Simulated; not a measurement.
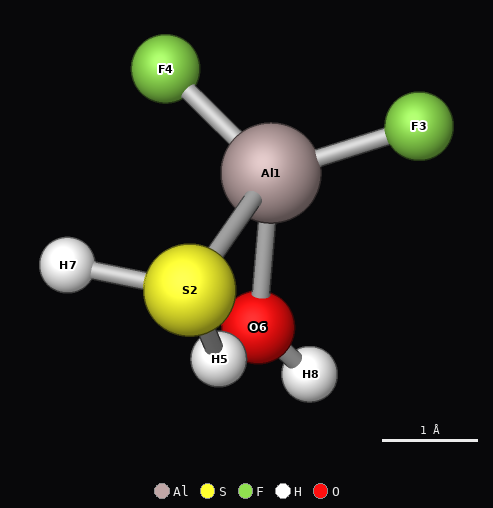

**Figure 1.** The input geometry (ball-and-stick view, seen at a tilt; atoms are numbered from 1 in the order of the input). Sticks mark near contacts. Bond lengths as drawn: Al–F 1.65 Å, Al–O 1.79 Å, Al–S 2.37 Å, H–O 0.95 Å and H–S 1.34 to 1.57 Å.

# Run report: AlH$_{3}$SOF$_{2}$, molecular dynamics (part 1 of 3)

The run: molecular dynamics of AlH$_{3}$SOF$_{2}$. Method and program: RKS BHLYP-D4/def2-SVP.

It belongs to a series of runs on one base structure; here: dynamics from the highest image of the converged band. Figures and captions count atoms from 1; the log counts them from 0 in places.

## The program's output
```
Engine: dft, aarch64-unknown-linux-gnu
Functional definition: BHLYP
  parameter a = 0.5
  exchange = (1 - a)*b88_x + a*exact_x
  correlation = lyp_c
914 factors; integrals over basis functions are off by at most 3.7e-4 eV
mean field evaluation 1: about -24947.5524 eV, gradient 5.9e1 eV
mean field evaluation 2: about -24946.0492 eV, gradient 6.8e1 eV
mean field evaluation 4: about -24953.1787 eV, gradient 1.5e0 eV
mean field evaluation 8: about -24953.2199 eV, gradient 2.1e-2 eV
mean field evaluation 16: about -24953.2199 eV, gradient 1.8e-5 eV
mean field -24953.21985704 eV, -917.0139158464 hartree, gradient 1.8e-5 eV, S^2 0.000000; 0 other end points of the search recorded, 0 dependent functions left out
the calculation of the forces begins
reference -24953.22001774 eV, -917.0139217518 hartree; 29, 29 occupied and 64, 64 virtual orbitals, 914 factors
md step     0: t =     0.00 fs  T =   300.0 K  F+E_penalty+E_count = -24953.43382352 eV  E_kin = 0.232668 eV  conserved = -24953.20115552 eV  (26 SCF iters)
these checks for a lower state are left out or cut short: starts, cluster_reference, orbital_swaps, neighbouring_geometries, increment
914 factors; integrals over basis functions are off by at most 3.7e-4 eV
mean field -24953.21808632 eV, -917.0138507737 hartree, gradient 1.5e-5 eV, S^2 0.000000; 0 other end points of the search recorded, 0 dependent functions left out
the calculation of the forces begins
reference -24953.21824708 eV, -917.0138566815 hartree; 29, 29 occupied and 64, 64 virtual orbitals, 914 factors
md step     1: t =     0.50 fs  T =   297.6 K  F+E_penalty+E_count = -24953.43187544 eV  E_kin = 0.230815 eV  conserved = -24953.20106030 eV  (32 SCF iters)
[... from here on the SCF iterations and repeated set-up lines of each step are left out, up to the last step ...]
md step     2: t =     1.00 fs  T =   291.6 K  F+E_penalty+E_count = -24953.42705768 eV  E_kin = 0.226151 eV  conserved = -24953.20090707 eV  (32 SCF iters)
md step     3: t =     1.50 fs  T =   284.8 K  F+E_penalty+E_count = -24953.42162177 eV  E_kin = 0.220893 eV  conserved = -24953.20072876 eV  (32 SCF iters)
md step     4: t =     2.00 fs  T =   280.7 K  F+E_penalty+E_count = -24953.41826510 eV  E_kin = 0.217705 eV  conserved = -24953.20055993 eV  (32 SCF iters)
md step     5: t =     2.50 fs  T =   282.6 K  F+E_penalty+E_count = -24953.41959491 eV  E_kin = 0.219169 eV  conserved = -24953.20042570 eV  (32 SCF iters)
md step     6: t =     3.00 fs  T =   293.2 K  F+E_penalty+E_count = -24953.42772710 eV  E_kin = 0.227385 eV  conserved = -24953.20034163 eV  (32 SCF iters)
md step     7: t =     3.50 fs  T =   314.3 K  F+E_penalty+E_count = -24953.44405407 eV  E_kin = 0.243736 eV  conserved = -24953.20031839 eV  (32 SCF iters)
md step     8: t =     4.00 fs  T =   346.5 K  F+E_penalty+E_count = -24953.46910252 eV  E_kin = 0.268727 eV  conserved = -24953.20037548 eV  (31 SCF iters)
md step     9: t =     4.50 fs  T =   389.0 K  F+E_penalty+E_count = -24953.50228337 eV  E_kin = 0.301725 eV  conserved = -24953.20055857 eV  (31 SCF iters)
md step    10: t =     5.00 fs  T =   438.8 K  F+E_penalty+E_count = -24953.54128785 eV  E_kin = 0.340339 eV  conserved = -24953.20094932 eV  (31 SCF iters)
md step    11: t =     5.50 fs  T =   489.2 K  F+E_penalty+E_count = -24953.58101592 eV  E_kin = 0.379375 eV  conserved = -24953.20164105 eV  (31 SCF iters, 3 dispersion substeps)
md step    12: t =     6.00 fs  T =   528.4 K  F+E_penalty+E_count = -24953.61246264 eV  E_kin = 0.409825 eV  conserved = -24953.20263753 eV  (31 SCF iters, 3 dispersion substeps)
md step    13: t =     6.50 fs  T =   540.8 K  F+E_penalty+E_count = -24953.62311030 eV  E_kin = 0.419456 eV  conserved = -24953.20365462 eV  (31 SCF iters, 3 dispersion substeps)
md step    14: t =     7.00 fs  T =   512.7 K  F+E_penalty+E_count = -24953.60157865 eV  E_kin = 0.397611 eV  conserved = -24953.20396749 eV  (31 SCF iters, 3 dispersion substeps)
md step    15: t =     7.50 fs  T =   445.3 K  F+E_penalty+E_count = -24953.54811290 eV  E_kin = 0.345360 eV  conserved = -24953.20275273 eV  (31 SCF iters, 3 dispersion substeps)
md step    16: t =     8.00 fs  T =   367.2 K  F+E_penalty+E_count = -24953.48501467 eV  E_kin = 0.284756 eV  conserved = -24953.20025826 eV  (26 SCF iters, 3 dispersion substeps)
md step    17: t =     8.50 fs  T =   325.3 K  F+E_penalty+E_count = -24953.45082736 eV  E_kin = 0.252300 eV  conserved = -24953.19852785 eV  (31 SCF iters, 3 dispersion substeps)
md step    18: t =     9.00 fs  T =   349.9 K  F+E_penalty+E_count = -24953.47081943 eV  E_kin = 0.271363 eV  conserved = -24953.19945598 eV  (31 SCF iters, 3 dispersion substeps)
md step    19: t =     9.50 fs  T =   424.5 K  F+E_penalty+E_count = -24953.53137380 eV  E_kin = 0.329198 eV  conserved = -24953.20217571 eV  (31 SCF iters, 3 dispersion substeps)
md step    20: t =    10.00 fs  T =   499.9 K  F+E_penalty+E_count = -24953.59193731 eV  E_kin = 0.387681 eV  conserved = -24953.20425584 eV  (31 SCF iters, 3 dispersion substeps)
md step    21: t =    10.50 fs  T =   534.7 K  F+E_penalty+E_count = -24953.61923978 eV  E_kin = 0.414679 eV  conserved = -24953.20456039 eV  (31 SCF iters, 3 dispersion substeps)
md step    22: t =    11.00 fs  T =   518.1 K  F+E_penalty+E_count = -24953.60540454 eV  E_kin = 0.401819 eV  conserved = -24953.20358570 eV  (31 SCF iters, 3 dispersion substeps)
md step    23: t =    11.50 fs  T =   464.7 K  F+E_penalty+E_count = -24953.56265579 eV  E_kin = 0.360435 eV  conserved = -24953.20222075 eV  (31 SCF iters, 3 dispersion substeps)
md step    24: t =    12.00 fs  T =   399.2 K  F+E_penalty+E_count = -24953.51064858 eV  E_kin = 0.309634 eV  conserved = -24953.20101448 eV  (31 SCF iters, 3 dispersion substeps)
md step    25: t =    12.50 fs  T =   345.0 K  F+E_penalty+E_count = -24953.46771934 eV  E_kin = 0.267565 eV  conserved = -24953.20015484 eV  (31 SCF iters, 3 dispersion substeps)
md step    26: t =    13.00 fs  T =   319.4 K  F+E_penalty+E_count = -24953.44735674 eV  E_kin = 0.247697 eV  conserved = -24953.19965977 eV  (32 SCF iters, 3 dispersion substeps)
md step    27: t =    13.50 fs  T =   332.6 K  F+E_penalty+E_count = -24953.45743802 eV  E_kin = 0.257913 eV  conserved = -24953.19952507 eV  (25 SCF iters, 3 dispersion substeps)
md step    28: t =    14.00 fs  T =   387.1 K  F+E_penalty+E_count = -24953.50004496 eV  E_kin = 0.300252 eV  conserved = -24953.19979311 eV  (32 SCF iters, 3 dispersion substeps)
md step    29: t =    14.50 fs  T =   477.4 K  F+E_penalty+E_count = -24953.57079524 eV  E_kin = 0.370240 eV  conserved = -24953.20055542 eV  (31 SCF iters, 3 dispersion substeps)
md step    30: t =    15.00 fs  T =   587.7 K  F+E_penalty+E_count = -24953.65766388 eV  E_kin = 0.455779 eV  conserved = -24953.20188534 eV  (31 SCF iters, 3 dispersion substeps)
md step    31: t =    15.50 fs  T =   692.1 K  F+E_penalty+E_count = -24953.74042352 eV  E_kin = 0.536763 eV  conserved = -24953.20366064 eV  (31 SCF iters, 3 dispersion substeps)
md step    32: t =    16.00 fs  T =   758.4 K  F+E_penalty+E_count = -24953.79344083 eV  E_kin = 0.588168 eV  conserved = -24953.20527252 eV  (31 SCF iters, 3 dispersion substeps)
md step    33: t =    16.50 fs  T =   761.2 K  F+E_penalty+E_count = -24953.79581305 eV  E_kin = 0.590324 eV  conserved = -24953.20548932 eV  (26 SCF iters, 3 dispersion substeps)
md step    34: t =    17.00 fs  T =   704.3 K  F+E_penalty+E_count = -24953.74950639 eV  E_kin = 0.546259 eV  conserved = -24953.20324755 eV  (31 SCF iters, 3 dispersion substeps)
md step    35: t =    17.50 fs  T =   635.3 K  F+E_penalty+E_count = -24953.69231411 eV  E_kin = 0.492698 eV  conserved = -24953.19961578 eV  (31 SCF iters, 3 dispersion substeps)
md step    36: t =    18.00 fs  T =   620.3 K  F+E_penalty+E_count = -24953.67914059 eV  E_kin = 0.481063 eV  conserved = -24953.19807723 eV  (31 SCF iters, 3 dispersion substeps)
md step    37: t =    18.50 fs  T =   686.1 K  F+E_penalty+E_count = -24953.73245049 eV  E_kin = 0.532079 eV  conserved = -24953.20037154 eV  (32 SCF iters, 3 dispersion substeps)
md step    38: t =    19.00 fs  T =   792.6 K  F+E_penalty+E_count = -24953.81863180 eV  E_kin = 0.614734 eV  conserved = -24953.20389829 eV  (31 SCF iters, 3 dispersion substeps)
md step    39: t =    19.50 fs  T =   874.0 K  F+E_penalty+E_count = -24953.88338045 eV  E_kin = 0.677819 eV  conserved = -24953.20556156 eV  (31 SCF iters, 3 dispersion substeps)
md step    40: t =    20.00 fs  T =   892.0 K  F+E_penalty+E_count = -24953.89681246 eV  E_kin = 0.691835 eV  conserved = -24953.20497715 eV  (30 SCF iters, 3 dispersion substeps)
md step    41: t =    20.50 fs  T =   850.0 K  F+E_penalty+E_count = -24953.86261273 eV  E_kin = 0.659256 eV  conserved = -24953.20335681 eV  (31 SCF iters, 3 dispersion substeps)
md step    42: t =    21.00 fs  T =   774.3 K  F+E_penalty+E_count = -24953.80226046 eV  E_kin = 0.600506 eV  conserved = -24953.20175465 eV  (31 SCF iters, 3 dispersion substeps)
md step    43: t =    21.50 fs  T =   694.3 K  F+E_penalty+E_count = -24953.73907717 eV  E_kin = 0.538468 eV  conserved = -24953.20060926 eV  (32 SCF iters, 3 dispersion substeps)
md step    44: t =    22.00 fs  T =   632.6 K  F+E_penalty+E_count = -24953.69059790 eV  E_kin = 0.490632 eV  conserved = -24953.19996544 eV  (32 SCF iters, 3 dispersion substeps)
md step    45: t =    22.50 fs  T =   602.6 K  F+E_penalty+E_count = -24953.66705174 eV  E_kin = 0.467324 eV  conserved = -24953.19972789 eV  (32 SCF iters, 3 dispersion substeps)
md step    46: t =    23.00 fs  T =   609.3 K  F+E_penalty+E_count = -24953.67234204 eV  E_kin = 0.472540 eV  conserved = -24953.19980197 eV  (32 SCF iters, 3 dispersion substeps)
md step    47: t =    23.50 fs  T =   651.3 K  F+E_penalty+E_count = -24953.70530529 eV  E_kin = 0.505147 eV  conserved = -24953.20015848 eV  (32 SCF iters, 3 dispersion substeps)
md step    48: t =    24.00 fs  T =   721.2 K  F+E_penalty+E_count = -24953.76017552 eV  E_kin = 0.559322 eV  conserved = -24953.20085370 eV  (31 SCF iters, 3 dispersion substeps)
md step    49: t =    24.50 fs  T =   804.6 K  F+E_penalty+E_count = -24953.82596241 eV  E_kin = 0.623977 eV  conserved = -24953.20198556 eV  (31 SCF iters, 3 dispersion substeps)
md step    50: t =    25.00 fs  T =   879.3 K  F+E_penalty+E_count = -24953.88550939 eV  E_kin = 0.681981 eV  conserved = -24953.20352887 eV  (27 SCF iters, 3 dispersion substeps)
md step    51: t =    25.50 fs  T =   917.8 K  F+E_penalty+E_count = -24953.91682538 eV  E_kin = 0.711817 eV  conserved = -24953.20500835 eV  (31 SCF iters, 3 dispersion substeps)
md step    52: t =    26.00 fs  T =   897.5 K  F+E_penalty+E_count = -24953.90127866 eV  E_kin = 0.696035 eV  conserved = -24953.20524347 eV  (31 SCF iters, 3 dispersion substeps)
md step    53: t =    26.50 fs  T =   822.7 K  F+E_penalty+E_count = -24953.84107459 eV  E_kin = 0.638064 eV  conserved = -24953.20301099 eV  (31 SCF iters, 3 dispersion substeps)
md step    54: t =    27.00 fs  T =   741.6 K  F+E_penalty+E_count = -24953.77437244 eV  E_kin = 0.575179 eV  conserved = -24953.19919326 eV  (31 SCF iters, 3 dispersion substeps)
md step    55: t =    27.50 fs  T =   723.5 K  F+E_penalty+E_count = -24953.75867533 eV  E_kin = 0.561134 eV  conserved = -24953.19754130 eV  (31 SCF iters, 3 dispersion substeps)
md step    56: t =    28.00 fs  T =   796.0 K  F+E_penalty+E_count = -24953.81759191 eV  E_kin = 0.617368 eV  conserved = -24953.20022354 eV  (31 SCF iters, 3 dispersion substeps)
md step    57: t =    28.50 fs  T =   912.5 K  F+E_penalty+E_count = -24953.91205513 eV  E_kin = 0.707674 eV  conserved = -24953.20438105 eV  (31 SCF iters, 3 dispersion substeps)
md step    58: t =    29.00 fs  T =   996.5 K  F+E_penalty+E_count = -24953.97923234 eV  E_kin = 0.772860 eV  conserved = -24953.20637195 eV  (31 SCF iters, 3 dispersion substeps)
md step    59: t =    29.50 fs  T =  1004.8 K  F+E_penalty+E_count = -24953.98497720 eV  E_kin = 0.779248 eV  conserved = -24953.20572966 eV  (31 SCF iters, 3 dispersion substeps)
md step    60: t =    30.00 fs  T =   941.9 K  F+E_penalty+E_count = -24953.93440901 eV  E_kin = 0.730522 eV  conserved = -24953.20388725 eV  (31 SCF iters, 3 dispersion substeps)
md step    61: t =    30.50 fs  T =   839.4 K  F+E_penalty+E_count = -24953.85307524 eV  E_kin = 0.651021 eV  conserved = -24953.20205438 eV  (31 SCF iters, 3 dispersion substeps)
md step    62: t =    31.00 fs  T =   732.2 K  F+E_penalty+E_count = -24953.76854407 eV  E_kin = 0.567851 eV  conserved = -24953.20069271 eV  (31 SCF iters, 3 dispersion substeps)
md step    63: t =    31.50 fs  T =   647.7 K  F+E_penalty+E_count = -24953.70219967 eV  E_kin = 0.502355 eV  conserved = -24953.19984480 eV  (32 SCF iters, 3 dispersion substeps)
md step    64: t =    32.00 fs  T =   603.6 K  F+E_penalty+E_count = -24953.66762703 eV  E_kin = 0.468146 eV  conserved = -24953.19948134 eV  (32 SCF iters, 3 dispersion substeps)
md step    65: t =    32.50 fs  T =   607.2 K  F+E_penalty+E_count = -24953.67058061 eV  E_kin = 0.470924 eV  conserved = -24953.19965705 eV  (32 SCF iters, 3 dispersion substeps)
md step    66: t =    33.00 fs  T =   654.4 K  F+E_penalty+E_count = -24953.70807173 eV  E_kin = 0.507561 eV  conserved = -24953.20051071 eV  (31 SCF iters, 3 dispersion substeps)
md step    67: t =    33.50 fs  T =   727.7 K  F+E_penalty+E_count = -24953.76654435 eV  E_kin = 0.564401 eV  conserved = -24953.20214344 eV  (31 SCF iters, 3 dispersion substeps)
md step    68: t =    34.00 fs  T =   795.3 K  F+E_penalty+E_count = -24953.82111906 eV  E_kin = 0.616774 eV  conserved = -24953.20434550 eV  (27 SCF iters, 3 dispersion substeps)
md step    69: t =    34.50 fs  T =   817.4 K  F+E_penalty+E_count = -24953.84014223 eV  E_kin = 0.633962 eV  conserved = -24953.20617988 eV  (31 SCF iters, 3 dispersion substeps)
md step    70: t =    35.00 fs  T =   766.9 K  F+E_penalty+E_count = -24953.80067353 eV  E_kin = 0.594794 eV  conserved = -24953.20587970 eV  (31 SCF iters, 3 dispersion substeps)
md step    71: t =    35.50 fs  T =   659.9 K  F+E_penalty+E_count = -24953.71412957 eV  E_kin = 0.511825 eV  conserved = -24953.20230482 eV  (31 SCF iters, 3 dispersion substeps)
md step    72: t =    36.00 fs  T =   568.3 K  F+E_penalty+E_count = -24953.63859211 eV  E_kin = 0.440749 eV  conserved = -24953.19784271 eV  (32 SCF iters, 3 dispersion substeps)
md step    73: t =    36.50 fs  T =   571.1 K  F+E_penalty+E_count = -24953.64034866 eV  E_kin = 0.442921 eV  conserved = -24953.19742769 eV  (32 SCF iters, 3 dispersion substeps)
md step    74: t =    37.00 fs  T =   675.1 K  F+E_penalty+E_count = -24953.72522556 eV  E_kin = 0.523581 eV  conserved = -24953.20164446 eV  (32 SCF iters, 3 dispersion substeps)
md step    75: t =    37.50 fs  T =   805.8 K  F+E_penalty+E_count = -24953.83075237 eV  E_kin = 0.624973 eV  conserved = -24953.20577897 eV  (31 SCF iters, 3 dispersion substeps)
md step    76: t =    38.00 fs  T =   882.4 K  F+E_penalty+E_count = -24953.89109782 eV  E_kin = 0.684372 eV  conserved = -24953.20672549 eV  (31 SCF iters, 3 dispersion substeps)
md step    77: t =    38.50 fs  T =   876.5 K  F+E_penalty+E_count = -24953.88500527 eV  E_kin = 0.679798 eV  conserved = -24953.20520776 eV  (31 SCF iters, 3 dispersion substeps)
md step    78: t =    39.00 fs  T =   808.6 K  F+E_penalty+E_count = -24953.83011222 eV  E_kin = 0.627096 eV  conserved = -24953.20301661 eV  (31 SCF iters, 3 dispersion substeps)
md step    79: t =    39.50 fs  T =   717.4 K  F+E_penalty+E_count = -24953.75761562 eV  E_kin = 0.556411 eV  conserved = -24953.20120452 eV  (31 SCF iters, 3 dispersion substeps)
md step    80: t =    40.00 fs  T =   638.4 K  F+E_penalty+E_count = -24953.69518383 eV  E_kin = 0.495120 eV  conserved = -24953.20006367 eV  (31 SCF iters, 3 dispersion substeps)
md step    81: t =    40.50 fs  T =   594.9 K  F+E_penalty+E_count = -24953.66099355 eV  E_kin = 0.461415 eV  conserved = -24953.19957826 eV  (32 SCF iters, 3 dispersion substeps)
md step    82: t =    41.00 fs  T =   597.4 K  F+E_penalty+E_count = -24953.66301696 eV  E_kin = 0.463296 eV  conserved = -24953.19972052 eV  (32 SCF iters, 3 dispersion substeps)
md step    83: t =    41.50 fs  T =   642.8 K  F+E_penalty+E_count = -24953.69908554 eV  E_kin = 0.498544 eV  conserved = -24953.20054178 eV  (31 SCF iters, 3 dispersion substeps)
md step    84: t =    42.00 fs  T =   714.5 K  F+E_penalty+E_count = -24953.75625028 eV  E_kin = 0.554141 eV  conserved = -24953.20210909 eV  (31 SCF iters, 3 dispersion substeps)
md step    85: t =    42.50 fs  T =   781.6 K  F+E_penalty+E_count = -24953.81047077 eV  E_kin = 0.606202 eV  conserved = -24953.20426837 eV  (31 SCF iters, 3 dispersion substeps)
md step    86: t =    43.00 fs  T =   804.7 K  F+E_penalty+E_count = -24953.83032703 eV  E_kin = 0.624113 eV  conserved = -24953.20621443 eV  (26 SCF iters, 3 dispersion substeps)
md step    87: t =    43.50 fs  T =   753.6 K  F+E_penalty+E_count = -24953.79071761 eV  E_kin = 0.584474 eV  conserved = -24953.20624324 eV  (31 SCF iters, 3 dispersion substeps)
md step    88: t =    44.00 fs  T =   638.3 K  F+E_penalty+E_count = -24953.69800905 eV  E_kin = 0.495057 eV  conserved = -24953.20295234 eV  (31 SCF iters, 3 dispersion substeps)
md step    89: t =    44.50 fs  T =   526.3 K  F+E_penalty+E_count = -24953.60640429 eV  E_kin = 0.408139 eV  conserved = -24953.19826519 eV  (31 SCF iters, 3 dispersion substeps)
md step    90: t =    45.00 fs  T =   500.8 K  F+E_penalty+E_count = -24953.58560280 eV  E_kin = 0.388363 eV  conserved = -24953.19723994 eV  (32 SCF iters, 3 dispersion substeps)
md step    91: t =    45.50 fs  T =   579.2 K  F+E_penalty+E_count = -24953.65033826 eV  E_kin = 0.449225 eV  conserved = -24953.20111315 eV  (31 SCF iters, 3 dispersion substeps)
md step    92: t =    46.00 fs  T =   694.9 K  F+E_penalty+E_count = -24953.74415793 eV  E_kin = 0.538902 eV  conserved = -24953.20525603 eV  (31 SCF iters, 3 dispersion substeps)
md step    93: t =    46.50 fs  T =   768.8 K  F+E_penalty+E_count = -24953.80251671 eV  E_kin = 0.596224 eV  conserved = -24953.20629248 eV  (31 SCF iters, 3 dispersion substeps)
md step    94: t =    47.00 fs  T =   772.0 K  F+E_penalty+E_count = -24953.80366920 eV  E_kin = 0.598714 eV  conserved = -24953.20495563 eV  (31 SCF iters, 3 dispersion substeps)
md step    95: t =    47.50 fs  T =   721.9 K  F+E_penalty+E_count = -24953.76296347 eV  E_kin = 0.559867 eV  conserved = -24953.20309613 eV  (31 SCF iters, 3 dispersion substeps)
md step    96: t =    48.00 fs  T =   651.4 K  F+E_penalty+E_count = -24953.70686134 eV  E_kin = 0.505236 eV  conserved = -24953.20162536 eV  (31 SCF iters, 3 dispersion substeps)
md step    97: t =    48.50 fs  T =   589.6 K  F+E_penalty+E_count = -24953.65791083 eV  E_kin = 0.457272 eV  conserved = -24953.20063899 eV  (31 SCF iters, 3 dispersion substeps)
md step    98: t =    49.00 fs  T =   556.6 K  F+E_penalty+E_count = -24953.63174964 eV  E_kin = 0.431697 eV  conserved = -24953.20005309 eV  (32 SCF iters, 3 dispersion substeps)
md step    99: t =    49.50 fs  T =   564.4 K  F+E_penalty+E_count = -24953.63759482 eV  E_kin = 0.437688 eV  conserved = -24953.19990731 eV  (32 SCF iters, 3 dispersion substeps)
md step   100: t =    50.00 fs  T =   615.1 K  F+E_penalty+E_count = -24953.67742563 eV  E_kin = 0.477060 eV  conserved = -24953.20036548 eV  (31 SCF iters, 3 dispersion substeps)
md step   101: t =    50.50 fs  T =   698.8 K  F+E_penalty+E_count = -24953.74358738 eV  E_kin = 0.541998 eV  conserved = -24953.20158896 eV  (31 SCF iters, 3 dispersion substeps)
md step   102: t =    51.00 fs  T =   790.7 K  F+E_penalty+E_count = -24953.81677895 eV  E_kin = 0.613262 eV  conserved = -24953.20351690 eV  (31 SCF iters, 3 dispersion substeps)
md step   103: t =    51.50 fs  T =   854.1 K  F+E_penalty+E_count = -24953.86790350 eV  E_kin = 0.662376 eV  conserved = -24953.20552800 eV  (27 SCF iters, 3 dispersion substeps)
md step   104: t =    52.00 fs  T =   854.1 K  F+E_penalty+E_count = -24953.86860434 eV  E_kin = 0.662378 eV  conserved = -24953.20622618 eV  (31 SCF iters, 3 dispersion substeps)
md step   105: t =    52.50 fs  T =   784.0 K  F+E_penalty+E_count = -24953.81224228 eV  E_kin = 0.608017 eV  conserved = -24953.20422540 eV  (31 SCF iters, 3 dispersion substeps)
md step   106: t =    53.00 fs  T =   685.3 K  F+E_penalty+E_count = -24953.73190126 eV  E_kin = 0.531527 eV  conserved = -24953.20037424 eV  (31 SCF iters, 3 dispersion substeps)
md step   107: t =    53.50 fs  T =   627.5 K  F+E_penalty+E_count = -24953.68502433 eV  E_kin = 0.486686 eV  conserved = -24953.19833800 eV  (31 SCF iters, 3 dispersion substeps)
md step   108: t =    54.00 fs  T =   646.5 K  F+E_penalty+E_count = -24953.70157723 eV  E_kin = 0.501417 eV  conserved = -24953.20016053 eV  (31 SCF iters, 3 dispersion substeps)
```

Run time: the BHLYP-D4/def2-SVP dynamics run behind this (8 atoms in its input) took 5.7 min on 2 threads of Arm Neoverse V2, with a peak memory of 0.19 GiB. Launch command: `dft run input.yaml --threads 2 --pin off --max-ram 3072MiB --backend cpu --events-out ev --progress --plain --runs-dir out`. The host was shared, so the time is rough. The program was a development build.
